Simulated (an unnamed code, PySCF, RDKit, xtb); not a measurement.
# LiSiNH2O: from the formula to a structure

Only the formula LiSiNH2O is given. Aim: find the structure of lowest free energy at 298.15 K, then its properties.

The funnel: GFN2-xTB relaxations, single points with a density functional, relaxations at PBE0-D3(BJ)/def2-SVP, harmonic vibrations, and a last energy at a higher level. All values are calculated.

7 further runs of the same task are left out: 7 set aside as unsound or not needed.

## (1) Drawing up candidates

All bonding patterns within simple valence rules are listed by program: one Lewis structure each, at most two rings and one unusual centre or charged pair. O–O, O–halogen and N–halogen bonds and N–N–N chains are not drawn. That gives 78 candidates, of which 1 could not be built in three dimensions.

c012 [Li][NH2+][Si-]=O; c042 [Li][N@]1O[SiH2]1; c057 [Li][n]1[oH+][siH-]1; c063 [Li]/[SiH]=[NH+]/[O-]; c071 [Li][Si@@H]1NO1; c083 [LiH-]/[Si+]=N/O; c090 [Li][Si](=N)O; c091 N[Si+]1[Li-][O]1; c097 [Li][N@H+]([O-])[SiH]; c109 [Li-]1[NH+]=[SiH][O]1; c142 N=[Si+][Li-][OH]; c146 O=[N+]1[Li-][SiH2]1; c158 [Li][NH][Si]O; c159 [Li][O]N[SiH] (triplet); c177 [Li][NH]O[SiH]; c205 [Li-]1[NH]O[SiH+]1; c206 [LiH-][N+]1=[SiH]O1; c213 [Li]/[N]=[Si-]/[OH2+]; c234 [Li-]1[O+]2N[Si@H]12; c252 [Li][O]N=[SiH2]; c309 [Li-]1[OH+]N=[SiH]1; c314 [Li-]1[N]=[SiH][OH+]1; c332 [LiH-][N+]#[Si]O; c334 [Li][Si-]1[NH2+]O1; c339 [LiH-][OH+][Si]#N; c364 [Li]/[N]=[SiH]/O; c374 O=[Si]1[Li-][NH2+]1; c404 [Li]/[N]=[SiH]\O; c412 [Li][OH+][Si-]=N; c413 [Li][O][Si]N; c414 [Li][Si]NO; c417 [LiH-][SiH+]N=O; c439 [LiH-]/[Si+]=N\O; c443 N=[Si]1[Li-][OH+]1; c452 [Li][SiH2][O+]=[N-]; c464 [LiH-][O+]=[Si]=N; c472 [LiH-][NH+]=[Si]=O; c482 [Li]/[SiH]=N\O; c503 [NH2][Li-][Si+]=O; c532 [Li][Si]ON (triplet); and 37 more.

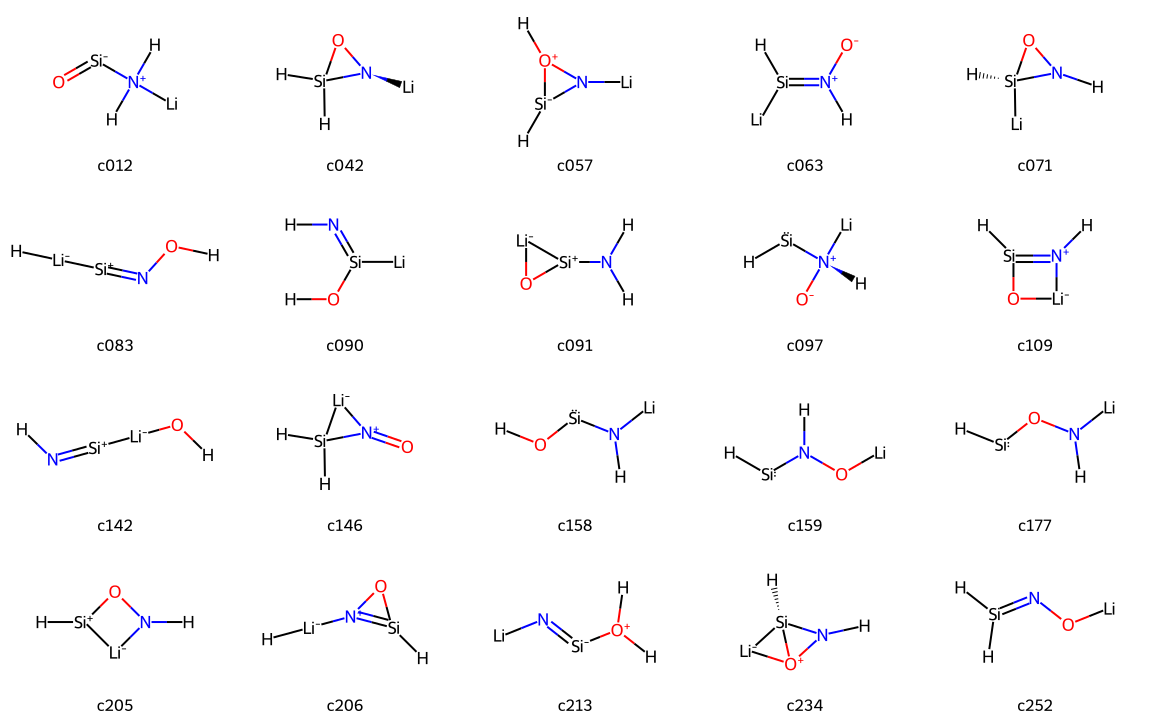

Structural formulas of the candidates (the first 20).

Candidates are built by distance geometry, with a force field where one applies, in up to four conformers (letters a to d). 16 starts with atoms placed at random are added, to find patterns that the rules miss.

## (2) Cheap relaxation of all starts

All 106 starts are relaxed the same way. One of them, c012a (enumerated, embedded by distance geometry and UFF), in full:

start.xyz

```xyz
6
c012a
Li     0.159296     2.131090     0.219772
N      0.904195     0.333941     0.127342
O     -0.117747    -2.343104     0.022127
Si    -0.433964    -0.885387     0.038070
H      1.475647     0.192100    -0.772654
H      1.481806     0.096801     0.929685
```

Command:

```sh
$ xtb start.xyz --gfn 2 --opt
```

The program printed (excerpt; [...] marks lines left out):

```text
* xtb version 6.7.1
[...]
          :  # basis functions                  24          :
[...]
          :  # electrons                        18          :
[...]
          :  Hamiltonian                  GFN2-xTB          :
[...]
          :  net charge                          0          :
          :  unpaired electrons                  0          :
[...]
   *** convergence criteria satisfied after 14 iterations ***
[...]
   *** GEOMETRY OPTIMIZATION CONVERGED AFTER 10 ITERATIONS ***
[...]
   *** convergence criteria satisfied after 3 iterations ***
[...]
         ::                     SUMMARY                     ::
         :::::::::::::::::::::::::::::::::::::::::::::::::::::
         :: total energy             -10.065316724527 Eh    ::
         :: gradient norm              0.000509408784 Eh/a0 ::
         :: HOMO-LUMO gap              3.304340049168 eV    ::
         ::.................................................::
         :: SCC energy               -10.146802632457 Eh    ::
         :: -> isotropic ES            0.072015876651 Eh    ::
         :: -> anisotropic ES          0.008065304773 Eh    ::
         :: -> anisotropic XC         -0.018987400923 Eh    ::
         :: -> dispersion             -0.002817762840 Eh    ::
         :: repulsion energy           0.081485907930 Eh    ::
         :: add. restraining           0.000000000000 Eh    ::
         :: total charge               0.000000000000 e     ::
         :::::::::::::::::::::::::::::::::::::::::::::::::::::
[...]
         9        2.0000           -0.3200535              -8.7091 (HOMO)
        10                         -0.1986213              -5.4048 (LUMO)
[...]
          | TOTAL ENERGY              -10.065316724527 Eh   |
          | GRADIENT NORM               0.000509408784 Eh/α |
          | HOMO-LUMO GAP               3.304340049168 eV   |
           -------------------------------------------------
[...]
```

## (3) The minima found

103 of the 106 relaxations converged; 46 ended on a minimum already found. 57 distinct structures remain, the lowest 22 here:

```tsv
label	start	SMILES after	spin	energy (kcal/mol)	note
c109a	drawn	[Li]1[NH][SiH][O]1 ‡	singlet	0.0	
c612a	drawn	[Li][O][SiH]=N	singlet	1.0	
c503a	drawn	[Li]1[NH2][Si][O]1 ‡	singlet	5.3	bonds changed
c486	random and drawn	[Li][O][Si]N	singlet	6.7	
c464a	drawn	[LiH][O][Si][NH] ‡	singlet	6.8	
c091a	drawn and random	[Li][O][Si][NH2] ‡	singlet	6.9	
c472a	drawn	[LiH][NH][Si][O] ‡	singlet	10.4	
c374a	drawn	[Li][NH2][Si][O] ‡	singlet	16.0	
c936a	drawn	[Li][Si](N)=O	singlet	18.8	
c740	random and drawn	[Li]1[NH][Si][OH]1 ‡	singlet	20.1	
c443a	drawn	[Li][OH][Si][NH] ‡	singlet	24.4	
c672a	drawn	[Li][NH][Si][OH] ‡	singlet	28.3	
c412a	drawn	[Li][OH][Si][NH] ‡	singlet	29.7	
c832	random and drawn	[Li][N][SiH][OH] ‡	singlet	32.4	
c404a	drawn and random	[Li]/[N]=[SiH]\O	singlet	34.5	
c830	random	[H][H].[Li][O][Si][N] ‡	singlet	40.6	fell apart
c339a	drawn and random	[LiH][OH][Si][N] ‡	singlet	43.3	
c147	random	[LiH].[N][Si][OH] ‡	singlet	44.3	loosely bound
c332a	drawn	[LiH][N][Si][OH] ‡	singlet	47.1	
c137	random and drawn	[Li]1[N]2[SiH2][O]12 ‡	singlet	58.8	
c878a	drawn	[OH][Li][N][SiH] ‡	singlet	63.3	
c641a	drawn	[LiH][O]1[NH][Si]1 ‡	singlet	64.8	bonds changed
```

‡ marks the bonded skeleton alone, with all bonds drawn single: no Lewis structure was assigned that passes a check against the bond lengths.

GFN2-xTB has no spin polarisation, so it can't rank spin states and is rough for open shells.

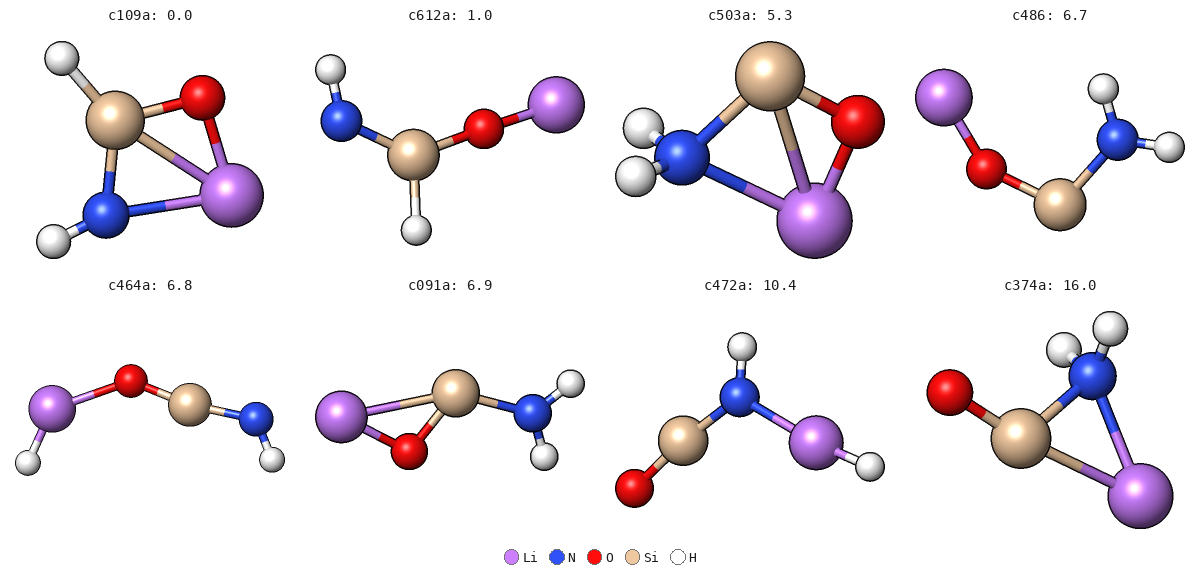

The 8 lowest minima that did not fall apart, with their GFN2-xTB energies in kcal/mol.

## (4) Single points on the low minima

A choice of the minima (the low ones first, few conformers of a pattern, up to a cap) and the lowest that fell apart get a single point at r2SCAN-D4/def2-SVP on the tight-binding geometry, and one at HF/STO-3G for comparison. The lowest singlets are also tried as triplets at the same geometry (label ending in t). The first, c109a:

input.yaml

```yaml
crystal:
  periodic: [false, false, false]
  atoms:
    - symbol: Li
      position_ang: [-1.109316, 1.273086, 0.352208]
    - symbol: N
      position_ang: [-1.226504, 0.856472, 2.513611]
    - symbol: O
      position_ang: [0.550040, 1.721176, 0.836737]
    - symbol: Si
      position_ang: [0.322730, 1.385698, 2.339852]
    - symbol: H
      position_ang: [-1.577734, 0.585611, 3.419189]
    - symbol: H
      position_ang: [1.433469, 1.584427, 3.247008]
basis:
  gaussian:
    orbitals: def2-SVP
hamiltonian:
  xc: {name: r2SCAN}
  dispersion: d4
scf:
  lower_state_search: off
```

Command:

```sh
$ dft run input.yaml --threads 1 --pin off --max-ram 2610MiB --events-out events.jsonl --progress --plain --runs-dir runs
```

The program printed (excerpt; [...] marks lines left out):

```text
Warning: RAYON_NUM_THREADS=1 ignored (pool sized by the plan → 1); use --threads N
Functional definition: r2SCAN
  name "r2SCAN"
[...]
763 factors; their error is unknown
[...]
mean field -11645.73663948 eV, -427.9729277373 hartree, gradient 6.8e-6 eV, S^2 0.000000; 0 other end points of the search recorded, 0 dependent functions left out
reference -11645.73666682 eV, -427.9729287419 hartree; 17, 17 occupied and 48, 48 virtual orbitals, 763 factors
Total energy: -11645.76020303 eV, -427.9737936816 hartree
Checks for a lower state left out: stability, starts, cluster_reference, orbital_swaps, neighbouring_geometries, increment
```

Wall time 1.4 s (1 thread of Arm Neoverse V2, shared host).

Relative energies in kcal/mol, each column from its lowest structure that stays in one piece:

```tsv
label	SMILES	spin	GFN2-xTB	HF/STO-3G	r2SCAN-D4/def2-SVP
c740	[Li]1[NH][Si][OH]1 ‡	singlet	20.1	0.0	0.0
c503a	[Li]1[NH2][Si][O]1 ‡	singlet	5.3	4.1	0.9
c091a	[Li][O][Si][NH2] ‡	singlet	6.9	30.8	2.8
c109a	[Li]1[NH][SiH][O]1 ‡	singlet	0.0	51.8	5.3
c486	[Li][O][Si]N	singlet	6.7	23.4	5.9
c612a	[Li][O][SiH]=N	singlet	1.0	72.3	14.2
c672a	[Li][NH][Si][OH] ‡	singlet	28.3	39.7	18.6
c443a	[Li][OH][Si][NH] ‡	singlet	24.4	64.3	32.1
c374a	[Li][NH2][Si][O] ‡	singlet	16.0	69.3	33.1
c412a	[Li][OH][Si][NH] ‡	singlet	29.7	74.1	35.6
c936a	[Li][Si](N)=O	singlet	18.8	89.4	41.3
c503at	[Li]1[NH2][Si][O]1 ‡	triplet	–	–	52.2
c740t	[Li]1[NH][Si][OH]1 ‡	triplet	–	–	66.4
c091at	[Li][O][Si][NH2] ‡	triplet	–	–	68.6
c830	[H][H].[Li][O][Si][N] ‡	singlet	40.6	170.0	89.8
c464a	[LiH][O][Si][NH] ‡	singlet	6.8	135.8	94.0
c472a	[LiH][NH][Si][O] ‡	singlet	10.4	137.3	98.1
```

‡ marks the bonded skeleton alone, with all bonds drawn single: no Lewis structure was assigned that passes a check against the bond lengths.

## (5) Relaxing the best candidates

6 candidates are relaxed at PBE0-D3(BJ)/def2-SVP (chosen among the lowest in one piece). The first, c740:

input.yaml

```yaml
crystal:
  periodic: [false, false, false]
  atoms:
    - {symbol: Li, position_ang: [0.344135, -1.059235, -0.392106]}
    - {symbol: N, position_ang: [-1.086380, -0.039233, -0.966113]}
    - {symbol: O, position_ang: [-0.077927, -0.353618, 1.287137]}
    - {symbol: Si, position_ang: [-1.391571, 0.541175, 0.559482]}
    - {symbol: H, position_ang: [-1.695540, 0.290284, -1.699637]}
    - {symbol: H, position_ang: [-0.003487, -0.209663, 2.231118]}
basis:
  gaussian: {orbitals: def2-SVP}
magnetization: {spin_polarized: false, initial_magnetization: 0}
hamiltonian: {xc: {name: PBE0}, dispersion: d3bj}
scf: {lower_state_search: "off"}
relax: {f_tol: 0.003}
```

Command:

```sh
$ dft run input.yaml --threads 1 --pin off --max-ram 2610MiB --events-out events.jsonl --progress --plain --runs-dir runs
```

The program printed (excerpt; [...] marks lines left out):

```text
Warning: RAYON_NUM_THREADS=1 ignored (pool sized by the plan → 1); use --threads N
[...]
Functional definition: PBE0
  name "PBE0"
[...]
722 factors; integrals over basis functions are off by at most 2.7e-4 eV
[...]
mean field -11640.91313445 eV, -427.7956671968 hartree, gradient 5.5e-6 eV, S^2 0.000000; 0 other end points of the search recorded, 0 dependent functions left out
[...]
Atom 2 at    -0.073720    -0.357405     1.290001 Å, force     0.001275    -0.000834     0.000880 eV/Å
Atom 3 at    -1.429271     0.569412     0.556007 Å, force    -0.001284     0.001195     0.000656 eV/Å
Atom 4 at    -1.681045     0.271025    -1.735166 Å, force    -0.000160    -0.000086    -0.000758 eV/Å
Atom 5 at     0.042461    -0.244074     2.235493 Å, force    -0.000354     0.000272     0.000042 eV/Å
Dipole moment:     0.655427    -0.518914     0.030652 e Å
Checks for a lower state left out: stability, starts, cluster_reference, orbital_swaps, neighbouring_geometries, increment
```

Run time: 9.3 s. Hardware: 1 thread of Arm Neoverse V2, shared host.

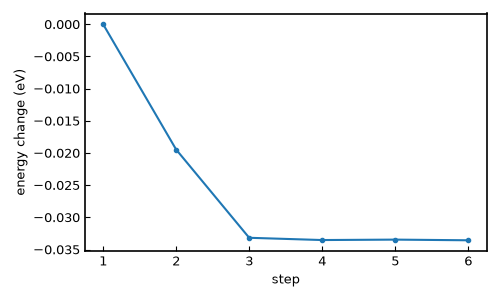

Energy along the run, all evaluated steps.

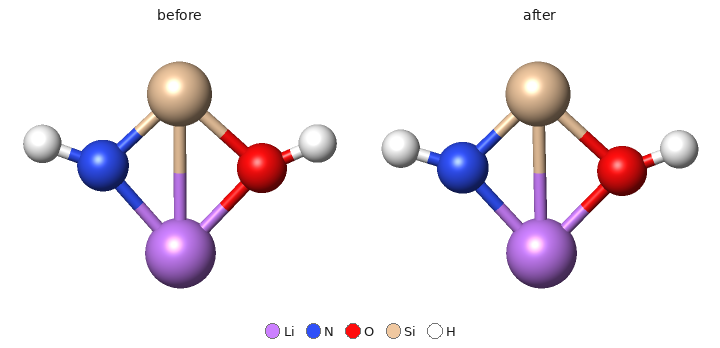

Before and after, at one scale.

After the run. Bond lengths: Li1–N2 1.836 Å, Li1–O3 1.828 Å, N2–Si4 1.672 Å, O3–Si4 1.799 Å, N2–H5 1.016 Å, O3–H6 0.959 Å. Some angles: Li1–N2–Si4 93.0°, N2–Li1–O3 85.9°, Li1–O3–Si4 89.2°, N2–Si4–O3 91.9°, Li1–N2–H5 149.4°, Si4–N2–H5 117.7°.

## (6) The relaxed candidates

```tsv
label	spin	r2SCAN-D4/def2-SVP (kcal/mol)	PBE0-D3(BJ)/def2-SVP, relaxed (kcal/mol)	time	note
c503a	singlet	0.9	0.0	26 s	
c740	singlet	0.0	3.4	9.3 s	
c486	singlet	5.9	3.8	19 s	same minimum as c091a
c091a	singlet	2.8	3.8	20 s	
c109a	singlet	5.3	8.7	11 s	
c612a	singlet	14.2	21.2	11 s
```

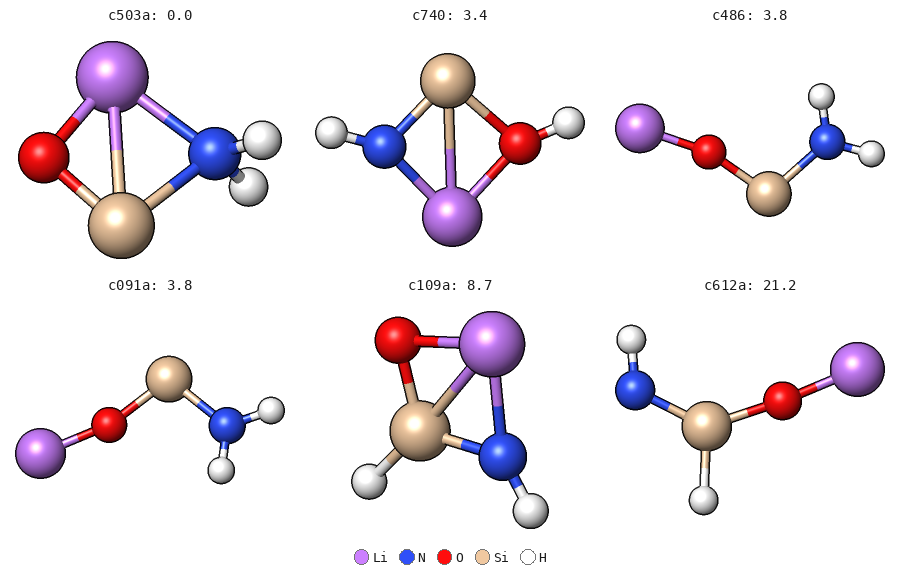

The relaxed structures, with energies at PBE0-D3(BJ)/def2-SVP in kcal/mol.

## (7) Are they minima? Harmonic frequencies

The lowest few in one piece go on as finalists (c109a, c612a drop out). Harmonic vibrations at PBE0-D3(BJ)/def2-SVP test each finalist and give the zero-point energy and the thermal terms. The first, c503a:

input.yaml

```yaml
crystal:
  periodic: [false, false, false]
  atoms:
    - {symbol: Li, position_ang: [-1.073761, 1.726295, 3.329520]}
    - {symbol: N, position_ang: [-0.241732, 1.708758, 1.548919]}
    - {symbol: O, position_ang: [-0.490668, 0.084082, 3.587532]}
    - {symbol: Si, position_ang: [0.230422, -0.059361, 2.169270]}
    - {symbol: H, position_ang: [0.592265, 2.248748, 1.302067]}
    - {symbol: H, position_ang: [-0.770737, 1.663844, 0.673555]}
basis:
  gaussian:
    orbitals: def2-SVP
magnetization:
  spin_polarized: false
hamiltonian:
  xc: {name: PBE0}
  dispersion: d3bj
scf:
  lower_state_search: "off"
phonons: {}
```

Command:

```sh
$ dft run input.yaml --threads 1 --pin off --max-ram 2610MiB --events-out events.jsonl --progress --plain --runs-dir runs
```

The program printed (excerpt; [...] marks lines left out):

```text
Warning: RAYON_NUM_THREADS=1 ignored (pool sized by the plan → 1); use --threads N
Functional definition: PBE0
  name "PBE0"
[...]
721 factors; integrals over basis functions are off by at most 2.8e-4 eV
[...]
mean field -11641.09241084 eV, -427.8022554825 hartree, gradient 6.7e-6 eV, S^2 0.000000; 0 other end points of the search recorded, 0 dependent functions left out
[...]
Atom 4 at     0.592265     2.248748     1.302067 Å, force    -0.000541    -0.000694     0.000089 eV/Å
Atom 5 at    -0.770737     1.663844     0.673555 Å, force     0.000329    -0.000211     0.000780 eV/Å
Dipole moment:    -0.338531     0.951005    -0.149434 e Å
Vibrations: 33.44 429.99 450.20 454.30 577.56 675.63 676.70 753.33 1033.75 1550.64 3498.52 3572.43 cm⁻¹, zero-point energy 0.849695 eV
Checks for a lower state left out: stability, starts, cluster_reference, orbital_swaps, neighbouring_geometries, increment
```

Wall time 41 s (1 thread of Arm Neoverse V2, shared host).

## (8) Zero-point energy and free-energy terms

At 298.15 K and 1 atm, ideal gas, rigid rotor and harmonic oscillator:

```tsv
label	SMILES	spin	point group	lowest mode (cm⁻¹)	zero-point (kcal/mol)	G − E (kcal/mol)
c503a	[Li]1[NH2][Si][O]1 ‡	singlet	Cs	33	19.6	1.9
c740	[Li]1[NH][Si][OH]1 ‡	singlet	Cs	184	19.6	2.7
c091a	[Li][O][Si]N	singlet	Cs	101	19.4	1.7
```

‡ marks the bonded skeleton alone, with all bonds drawn single: no Lewis structure was assigned that passes a check against the bond lengths.

## (9) Last filter: a higher level

Each finalist gets a single point at CCSD(T)/def2-TZVPP.

c503a, CCSD(T)/def2-TZVPP:

input.yaml

```yaml
crystal:
  periodic: [false, false, false]
  atoms:
    - {symbol: Li, position_ang: [-1.073761, 1.726295, 3.329520]}
    - {symbol: "N", position_ang: [-0.241732, 1.708758, 1.548919]}
    - {symbol: O, position_ang: [-0.490668, 0.084082, 3.587532]}
    - {symbol: Si, position_ang: [0.230422, -0.059361, 2.169270]}
    - {symbol: H, position_ang: [0.592265, 2.248748, 1.302067]}
    - {symbol: H, position_ang: [-0.770737, 1.663844, 0.673555]}
basis:
  gaussian: {orbitals: def2-TZVPP}
total_charge: 0
correlation: {method: ccsd_t, frozen_orbitals: {Si: 5, Li: 0, "N": 1, H: 0, O: 1}}
```

Command:

```sh
$ dft run input.yaml --threads 1 --pin off --max-ram 2610MiB --events-out events.jsonl --progress --plain --runs-dir runs
```

The program printed (excerpt; [...] marks lines left out):

```text
Warning: RAYON_NUM_THREADS=1 ignored (pool sized by the plan → 1); use --threads N
Functional definition: HF
  name "HF"
[...]
943 factors; integrals over basis functions are off by at most 1.1e-3 eV
[...]
mean field -11619.80367784 eV, -427.0199089747 hartree, gradient 3.1e-6 eV, S^2 0.000000; 0 other end points of the search recorded, 0 dependent functions left out
7 core orbitals not correlated: weight in the atoms' cores, before any rotation towards them, 1.000 or more for the frozen orbitals, at most 0.000 for the correlated occupied ones
reference -11619.80367784 eV, -427.0199089747 hartree; 10, 10 occupied and 134, 134 virtual orbitals, 943 factors
second order -16.48817292 eV of doubles, -0.00000000 eV of singles
cycle   1  -16.38446361 eV  change    1.0e-1 eV  update   1.1e-1
[...]
cycle  10  -16.94585357 eV  change   -1.0e-5 eV  update   2.0e-5
perturbative correction -0.69802372 eV, -0.0256518985 hartree
Total energy: -11637.44755513 eV, -427.6683095057 hartree
```

It took 25 s on 1 thread of Arm Neoverse V2, shared host; peak memory 1 GiB.

## (10) c740 at CCSD(T)/def2-TZVPP

input.yaml

```yaml
crystal:
  periodic: [false, false, false]
  atoms:
    - {symbol: Li, position_ang: [0.322701, -1.035704, -0.360332]}
    - {symbol: N, position_ang: [-1.091895, -0.033543, -0.966122]}
    - {symbol: O, position_ang: [-0.073720, -0.357405, 1.290001]}
    - {symbol: Si, position_ang: [-1.429271, 0.569412, 0.556007]}
    - {symbol: H, position_ang: [-1.681045, 0.271025, -1.735166]}
    - {symbol: H, position_ang: [0.042461, -0.244074, 2.235493]}
basis:
  gaussian:
    orbitals: def2-TZVPP
correlation:
  method: ccsd_t
  frozen_orbitals: {Si: 5, Li: 0, "N": 1, H: 0, O: 1}
```

Command:

```sh
$ dft run input.yaml --threads 1 --pin off --max-ram 2610MiB --events-out events.jsonl --progress --plain --runs-dir runs
```

The program printed (excerpt; [...] marks lines left out):

```text
Warning: RAYON_NUM_THREADS=1 ignored (pool sized by the plan → 1); use --threads N
Functional definition: HF
  name "HF"
[...]
953 factors; integrals over basis functions are off by at most 6.6e-4 eV
[...]
mean field -11619.65635423 eV, -427.0144949320 hartree, gradient 1.9e-6 eV, S^2 0.000000; 0 other end points of the search recorded, 0 dependent functions left out
7 core orbitals not correlated: weight in the atoms' cores, before any rotation towards them, 1.000 or more for the frozen orbitals, at most 0.000 for the correlated occupied ones
reference -11619.65635423 eV, -427.0144949320 hartree; 10, 10 occupied and 134, 134 virtual orbitals, 953 factors
second order -16.44840104 eV of doubles, -0.00000000 eV of singles
cycle   1  -16.39455983 eV  change    5.4e-2 eV  update   1.0e-1
[...]
cycle  10  -16.91009465 eV  change    7.8e-6 eV  update   1.5e-5
perturbative correction -0.69171428 eV, -0.0254200309 hartree
Total energy: -11637.25816316 eV, -427.6613494793 hartree
```

Run time: 25 s. Hardware: 1 thread of Arm Neoverse V2, shared host; peak memory 1 GiB.

(Part 1 of 2 ends here.)
